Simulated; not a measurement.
**ScAgSeS (built on the sites of a database entry of ScAgSe2): phonon inputs changed**

Wanted: the effect of changed and faulty phonon settings on ScAgSeS (built on the sites of a database entry of ScAgSe2).

Main program and level: unnamed code; DFT LDA, scalar-relativistic, plane waves, PAW.

The structure was built from a prototype and need not be the compound's stable phase.

## 1. The structure

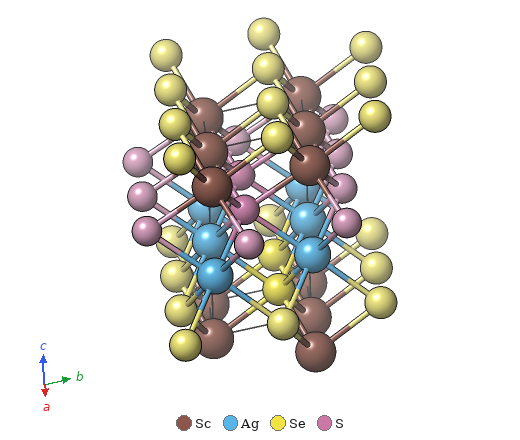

The starting structure, seen slightly off an axis (scandium brown, silver blue, selenium yellow, sulfur pink). 2×1×1 cells are drawn. Some periodic images of atoms are drawn too.

## 2. Modes at Γ

The cell comes from relaxations at this level that are not shown. The zone centre comes first: it holds the modes that light can see, as far as symmetry allows. The response to a homogeneous field gives the Born charges and the dielectric tensor.

input.yaml

```yaml
crystal:
  lattice:
    - [3.7201870364, 2.7875e-06, 0.0]
    - [-1.8600959323, 3.2217750866, 0.0]
    - [0.0, 0.0, 6.2952008235]
  atoms:
    - { symbol: Sc, position: [0.0, 0.0, -0.0119218125] }
    - { symbol: Ag, position: [0.0, 0.0, 0.5090064319] }
    - { symbol: Se, position: [0.3333333333, 0.6666666667, 0.2378053191] }
    - { symbol: S, position: [0.6666666667, 0.3333333333, 0.7651100615] }
kpoints:
  mp_grid: { grid: [9, 9, 6] }
hamiltonian:
  xc: lda
scf:
  occupations: { method: fixed }
output:
  eigenvalues: true
phonons:
  method: dfpt
  dielectric: true
  rigid_motions: translations
```

Launch:

```console
> dft run input.yaml --threads 8 --pin off --max-ram 14336MiB --backend cpu --events-out ev --progress --plain --runs-dir out
```

Numbers of over 12 decimals in the logs are rounded to 6 here.

Output:

```text
Engine: dft, aarch64-unknown-linux-gnu
Pseudopotentials: kind: paw
Pseudopotential: Sc, paw, valence charge 11, recommended cutoff 420 eV (normal), Sc.paw
Pseudopotential: Ag, paw, valence charge 19, recommended cutoff 420 eV (normal), Ag.paw
Pseudopotential: Se, paw, valence charge 16, recommended cutoff 420 eV (normal), Se.paw
Pseudopotential: S, paw, valence charge 6, recommended cutoff 420 eV (normal), S.paw
Functional definition: SPW92
  exchange = slater_x
  correlation = pw_c
Crystal: 4 atoms, lattice volume = 75.452 Å³
Basis set: ecut = 420 eV, 1473 PW (Γ), exchange–correlation on 50×50×90 points (8 copies of the dense FFT grid, shifted against one another)
Bands: 32, of which v1, the nominal top of the filled ones, is band 26 counted from 1 (25 counted from 0)
Symmetry: 6 space group operations
k-points: 140 of 486 (irreducible under 2 space group operations, time reversal used)
Non-local potential: Sc, projectors of the file, l = 0: 3, l = 1: 2, l = 2: 3, l = 3: 1
Non-local potential: Ag, projectors of the file, l = 0: 3, l = 1: 2, l = 2: 2, l = 3: 1
Non-local potential: Se, projectors of the file, l = 0: 2, l = 1: 2, l = 2: 3, l = 3: 1
Non-local potential: S, projectors of the file, l = 0: 2, l = 1: 2, l = 2: 2
PAW form: soft (Blöchl's): semilocal exchange-correlation on the pseudo side does not see the compensation charge
PAW frozen core: Sc, regenerated for the run's functional, and the local potential with it (the file was generated under x = pbe(κ = 0.804, μ = 0.219515), c = pbe(β = 0.066725))
PAW frozen core: Ag, regenerated for the run's functional, and the local potential with it (the file was generated under x = pbe(κ = 0.804, μ = 0.219515), c = pbe(β = 0.066725))
PAW frozen core: Se, regenerated for the run's functional, and the local potential with it (the file was generated under x = pbe(κ = 0.804, μ = 0.219515), c = pbe(β = 0.066725))
PAW frozen core: S, regenerated for the run's functional, and the local potential with it (the file was generated under x = pbe(κ = 0.804, μ = 0.219515), c = pbe(β = 0.066725))
PAW one-centre angular grid: Sc, 590 points (default); XC on 64 Gauss nodes
PAW one-centre angular grid: Ag, 590 points (default); XC on 64 Gauss nodes
PAW one-centre angular grid: Se, 590 points (default); XC on 64 Gauss nodes
PAW one-centre angular grid: S, 110 points (default); XC on 64 Gauss nodes
Initial density: superposition of atomic densities (neutral atoms: chi_scale 0, normalization atom), corrected by the library's trained network
Initial wavefunctions: pseudopotential atomic-orbital guess
Functional: x = slater, c = lda
SCF iter   1: F=—  HF=-15804.693851 eV  |F-HF|=—  |Δ(HF+E_count)|=         —  Δρ=7.66e-3  dr2=3.77e-2  ethr=1.77e-3  ⟨swp⟩=4.0  Hψ=13954  notcnv=0  defer=171
preconditioner: auto → Resta (q_TF=auto, 2.564 Å⁻¹)  ε∞=8.8  [insulator: Δε(μ)=0.343 eV  Ē_g=7.805 eV  n_scr=22 (ndim 8)  ℏωp=21.8 eV  f_vac=0.004  ε∞_Penn≈8.8]
SCF iter   2: F=—  HF=-15804.685747 eV  |F-HF|=—  |Δ(HF+E_count)|=   8.10e-3  Δρ=3.41e-3  dr2=6.71e-3  ethr=7.24e-5  ⟨swp⟩=2.0  Hψ=7221  notcnv=0  defer=560
SCF iter   3: F=—  HF=-15804.684304 eV  |F-HF|=—  |Δ(HF+E_count)|=   1.44e-3  Δρ=1.42e-3  dr2=1.21e-3  ethr=1.29e-5  ⟨swp⟩=2.0  Hψ=5216  notcnv=0  defer=560
SCF iter   4: F=—  HF=-15804.684032 eV  |F-HF|=—  |Δ(HF+E_count)|=   2.72e-4  Δρ=2.72e-4  dr2=6.53e-5  ethr=2.33e-6  ⟨swp⟩=2.0  Hψ=6100  notcnv=0  defer=560
SCF iter   5: F=—  HF=-15804.684028 eV  |F-HF|=—  |Δ(HF+E_count)|=   4.09e-6  Δρ=8.53e-5  dr2=6.05e-6  ethr=1.26e-7  ⟨swp⟩=2.6  Hψ=6922  notcnv=0  defer=170
SCF iter   6: F=—  HF=-15804.684024 eV  |F-HF|=—  |Δ(HF+E_count)|=   4.27e-6  Δρ=3.06e-5  dr2=8.32e-7  ethr=1.16e-8  ⟨swp⟩=2.2  Hψ=6420  notcnv=0  defer=170
SCF iter   7: F=—  HF=-15804.684037 eV  |F-HF|=—  |Δ(HF+E_count)|=   1.34e-5  Δρ=7.68e-6  dr2=6.68e-8  ethr=1.60e-9  ⟨swp⟩=2.0  Hψ=7250  notcnv=0  defer=170
SCF iter   8: F=—  HF=-15804.684037 eV  |F-HF|=—  |Δ(HF+E_count)|=   1.19e-8  Δρ=3.53e-6  dr2=8.88e-9  ethr=1.29e-10  ⟨swp⟩=2.0  Hψ=7250  notcnv=0  defer=170
SCF iter   9: F=—  HF=-15804.684037 eV  |F-HF|=—  |Δ(HF+E_count)|=  7.13e-10  Δρ=8.83e-7  dr2=7.65e-10  ethr=1.71e-11  ⟨swp⟩=2.0  Hψ=7250  notcnv=0  defer=170
SCF iter  10: F=-15804.684037 eV  HF=-15804.684037 eV  |F-HF|=1.82e-11  |Δ(HF+E_count)|=  3.64e-11  Δρ=1.80e-7  dr2=3.90e-11  ethr=1.00e-12  ⟨swp⟩=10.9  Hψ=21964  notcnv=0
SCF 1 converged in 10 iterations: F = -15804.684037 eV  dr2 = 3.90e-11
  greatest PAW one-centre occupation: 1.002 electrons in one spin orbital (limit 2), on the Ag atom at site 1 (counted from 0), in its partial waves of l = 0
NSCF: frozen V_eff on 4 k-points
DFPT response loops at Γ: preconditioner auto → Resta (q_TF=auto, 2.564 Å⁻¹)  ε∞=12.6 (no band partly filled); β = 1.00, the filter's whole step (`scf.mixing.beta` (0.50) is not read by the response loops at its default; to damp them type it under 1.00, their step now; it binds the ground state too); Broyden in place of MSR1
── the response to a field inside a basis, on 14×14×8 k-points: an SCF that follows is theirs, and a resumed run solves both again ──
Bands: 27, of which v1, the nominal top of the filled ones, is band 26 counted from 1 (25 counted from 0)
k-points: 420 of 1568 (irreducible under 2 space group operations, time reversal used)
Initial density: handed on by an earlier stage of this run
Initial wavefunctions: pseudopotential atomic-orbital guess (no wavefunctions were taken with the density)
Eigensolver: Dense (420 Hₖ)
SCF iter   1: F=—  HF=-15804.670755 eV  |F-HF|=—  |Δ(HF+E_count)|=         —  Δρ=1.92e-4  dr2=6.70e-6  ethr=1.00e-1
preconditioner: auto → Resta (q_TF=auto, 2.564 Å⁻¹)  ε∞=13.4  [insulator: Δε(μ)=0.376 eV  Ē_g=6.196 eV  n_scr=22 (ndim 8)  ℏωp=21.8 eV  f_vac=0.003  ε∞_Penn≈13.4]
SCF iter   2: F=—  HF=-15804.670756 eV  |F-HF|=—  |Δ(HF+E_count)|=   2.32e-7  Δρ=1.06e-4  dr2=1.90e-6  ethr=1.29e-8
SCF iter   3: F=—  HF=-15804.670756 eV  |F-HF|=—  |Δ(HF+E_count)|=   6.18e-7  Δρ=3.26e-5  dr2=2.73e-7  ethr=3.65e-9
SCF iter   4: F=-15804.670756 eV  HF=-15804.670756 eV  |F-HF|=8.95e-10  |Δ(HF+E_count)|=   1.72e-8  Δρ=4.69e-6  dr2=1.63e-8  ethr=5.24e-10
SCF 1 converged in 4 iterations: F = -15804.670756 eV  dr2 = 1.63e-8
DFPT response loops at Γ: mixed as the last ones told, above
WARN: field response: ε∞ stands inside a basis, on 14×14×8 points; the force constants stand on the 9×9×6 k-mesh, whose period is 11.42 times the interband length at k = (0.0000, 0.0000, -0.5000), direct gap 1.345 eV, under 14: take them and everything formed from them as unconverged, and compare with a denser kpoints.mp_grid
SCF converged after 10 iterations
Free energy (F): -15804.684037 eV
Harris-Foulkes:  -15804.684037 eV  (|F-HF|=1.82e-11)
Internal energy: -15804.684037 eV  (E = F + TS)
E sigma→0 (E₀):  -15804.684037 eV
Fermi energy:    11.462285 eV
--- Per-component energies (eV) ---
  E_band       = -788.110621
  E_kinetic    = 1020.927964
  E_local      = -6207.513652  (includes V_loc(G=0)·N_el)
  E_nonlocal   = -386.937914
  E_hartree    = 2831.067641
  E_xc         = -489.647617
  E_vxc        = -553.304688  (∫ρ·V_xc dr)
  E_paw        = -7076.984835  (= ΣΔE_a)
  E_vpaw       = -323.417275  (= ΣTr[D̂ρ^β])
  E_aug_tail   = -0.000339  (compensation charges beyond the density's cutoff)
  E_ewald      = -5498.995576
  E_core_change = 3.400290  (= ΣΔE_core)
  E_smearing   = -0.000000  (= −TS)
  E_closure    = -0.000000  (closes the sum)
  Σ components = -15804.684037   (vs F -15804.684037, Δ=0.00e0)
--- Band table (eV; the first three rows and the last of 140) ---
  k-point 0: bands = [... 22 lower, 9.4630, 10.0781, 10.5623, 10.5623, 13.0224, 13.0224, 13.4667, 13.9408, ... 2 higher]
  k-point 1: bands = [... 22 lower, 9.2257, 9.5895, 10.8363, 10.8363, 12.9763, 12.9763, 13.3889, 14.3562, ... 2 higher]
  k-point 2: bands = [... 22 lower, 8.8845, 8.8845, 11.2643, 11.2643, 12.8711, 12.8711, 13.0933, 15.1885, ... 2 higher]
  k-point 139: bands = [... 22 lower, 8.5322, 8.8525, 10.0007, 10.0907, 12.8360, 13.1607, 14.0787, 14.6771, ... 2 higher]
--- Phonons (Γ-DFPT): 8 representative perturbations + reference, on 140 of 486 k-points (Σ response iterations 26) ---
  k mesh reduced under 2 symmetry operations, with k and −k counted as one. Each operation leaves every solved perturbation unchanged. A smaller set is not considered because the run solves the response to a homogeneous field
  ASR residual: 3.416e-5 → 0.000e0 eV/Å²; symmetrization residual: 2.469e-4 eV/Å²
  ASR residual per site (eV/Å²): 3.42e-5 9.73e-6 3.14e-5 1.67e-5
  Γ frequencies (cm⁻¹): 0.00 0.00 0.00 61.87 61.87 126.77 162.17 162.17 219.01 219.01 235.05 299.51
  ε∞ (high-frequency dielectric tensor):
       14.279134     0.000000    -0.000000
        0.000000    14.279134    -0.000000
       -0.000000     0.000000    15.082914
  ε⁰ (static dielectric tensor: ions relaxed, cell fixed):
       31.144828     0.000000    -0.000000
        0.000000    31.144828    -0.000000
       -0.000000    -0.000000    21.792447
  ε⁰ − ε∞ (ionic part):
       16.865694     0.000000    -0.000000
        0.000000    16.865694    -0.000000
       -0.000000    -0.000000     6.709533
  softest optical mode at Γ: 61.87 cm⁻¹; the repairs (sum rule, projections) moved no ω² at Γ by more than (5.03 cm⁻¹)²
  Born effective charges Z* (e; rows j = field, columns β = displacement):
    site 0:
         4.70861    0.00000   -0.00000
         0.00000    4.70861   -0.00000
        -0.00000   -0.00000    3.57997
    site 1:
         1.60254    0.00000   -0.00000
         0.00000    1.60254   -0.00000
        -0.00000   -0.00000    1.46133
    site 2:
        -3.03180   -0.00000    0.00000
        -0.00000   -3.03180    0.00000
         0.00000    0.00000   -2.38950
    site 3:
        -3.27934   -0.00000    0.00000
        -0.00000   -3.27934    0.00000
         0.00000    0.00000   -2.65181
  Z* charge neutrality: 3.336e-3 e pre-enforcement
  solved inside a basis spanned on kpoints, on 14×14×8 k-points, its susceptibility summed on 18×18×10: ε∞ is read to err by 5.4e-2, Z* by 2.4e-2 e (field_mesh: kpoints solves on kpoints); Z* is corrected for what the basis lacks
  optical modes at Γ without the LO–TO term, one row a degenerate level:
      ω (cm⁻¹)  modes    IR ((D/Å)²/amu)
         61.87      2             0.6329
        126.77      1             1.6203
        162.17      2             6.3551
        219.01      2            37.7145
        235.05      1             0.1689
        299.51      1            11.9731
  optical modes at Γ + LO–TO along q̂ = [1.0000, 0.0000, 0.0000]:
      ω (cm⁻¹)  modes    IR ((D/Å)²/amu)
         61.87      1             0.3164
         64.20      1             0.0691
        126.77      1             1.6203
        162.17      1             3.1776
        168.75      1             0.3540
        219.01      1            18.8572
        235.05      1             0.1689
        299.51      1            11.9731
        299.57      1            21.9282
  optical modes at Γ + LO–TO along q̂ = [0.0000, 1.0000, 0.0000]:
      ω (cm⁻¹)  modes    IR ((D/Å)²/amu)
         61.87      1             0.3164
         64.20      1             0.0691
        126.77      1             1.6203
        162.17      1             3.1776
        168.75      1             0.3540
        219.01      1            18.8572
        235.05      1             0.1689
        299.51      1            11.9731
        299.57      1            21.9282
  optical modes at Γ + LO–TO along q̂ = [0.0000, 0.0000, 1.0000]:
      ω (cm⁻¹)  modes    IR ((D/Å)²/amu)
         61.87      2             0.6329
        135.52      1             0.9181
        162.17      2             6.3551
        219.01      2            37.7145
        235.48      1             0.0676
        336.16      1            12.7765
```

It took 95 s on 8 threads of Arm Neoverse V2, shared host; peak memory 2.9 GiB; 12 min of CPU time.

Reading the cycles: dr2 is the Hartree energy of the density residual (eV), the measure of convergence; HF is the Harris–Foulkes estimate of the energy, which meets the free energy F at convergence.

This step gave:

| Quantity | Value |
| --- | --- |
| gap on the k-mesh | 0.3808 eV |
| volume per atom | 18.86 Å³ |
| sum-rule residual before enforcement | 3.42e-5 eV/Å² |
| miss of the charge sum rule | 0.003336 e |
| estimated error of the dielectric tensor | 0.05387 |
| estimated error of the Born charges | 0.02435 e |
| point group | 3m |
| highest optical mode at the zone centre (no LO-TO term) | 299.5 cm⁻¹ |
| lowest optical zone-centre mode | 61.87 cm⁻¹ |
| mean high-frequency dielectric constant | 14.55 |
| largest Born charge (third of the trace) | 4.332 e |
| mean static dielectric constant | 28.03 |
| top of the zone-centre spectrum with the field | 336.2 cm⁻¹ |

Without the LO-TO term. Patterns of degenerate modes are one choice out of their space. Modes at Γ, with each element's share of the kinetic energy:

| mode | frequency (cm⁻¹) | symmetry | Sc % | Ag % | Se % | S % |
| --- | --- | --- | --- | --- | --- | --- |
| 1 | 0.0 | acoustic | 17 | 41 | 30 | 12 |
| 2 | 0.0 | acoustic | 17 | 41 | 30 | 12 |
| 3 | 0.0 | acoustic | 17 | 41 | 30 | 12 |
| 4 | 61.9 | E | 18 | 58 | 15 | 8 |
| 5 | 61.9 | E | 18 | 58 | 15 | 8 |
| 6 | 126.8 | A1 | 5 | 58 | 29 | 8 |
| 7 | 162.2 | E | 26 | 1 | 55 | 19 |
| 8 | 162.2 | E | 26 | 1 | 55 | 19 |
| 9 | 219.0 | E | 39 | 0 | 0 | 61 |
| 10 | 219.0 | E | 39 | 0 | 0 | 61 |
| 11 | 235.1 | A1 | 18 | 1 | 40 | 41 |
| 12 | 299.5 | A1 | 60 | 1 | 1 | 39 |

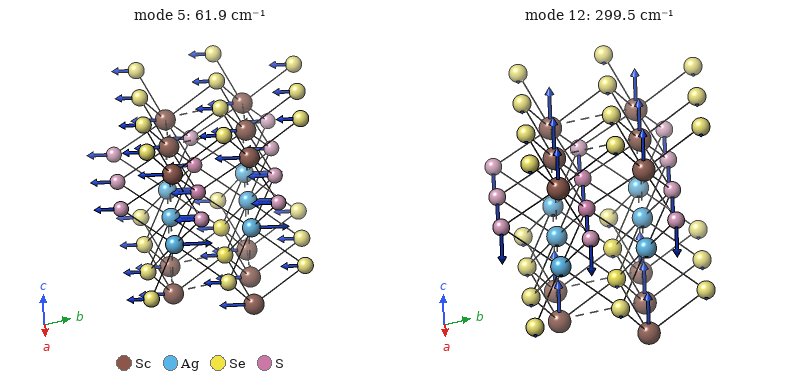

Displacement patterns of modes 5 and 12 at Γ; arrows are exaggerated. 2×1×1 cells are drawn. Some periodic images of atoms are drawn too.

Before it was imposed, the acoustic sum rule was missed by 3.4e-5 eV/Å² and the charge sum rule by 0.0033 e. Small misses are needed for a sound result but don't prove that mesh and cutoff are converged. The lowest optical mode is real, 61.9 cm⁻¹.

The log warns of the k mesh: “the force constants stand on the 9×9×6 k-mesh, whose period is 11.42 times the interband length at k = (0.0000, 0.0000, -0.5000), direct gap 1.345 eV, under 14: take them and everything formed from them as unconverged”.

(Continued in part 2 of 2.)

[Logs are printed without paths, hosts, clocks, repeated set-up lines and the standing remarks that a program may print on its own settings, such as how far it seeks lower states.]

[Hosts, paths, dates, database ids (printed as entryN), source tags and the programs' standing remarks are cut or masked in the printed files.]
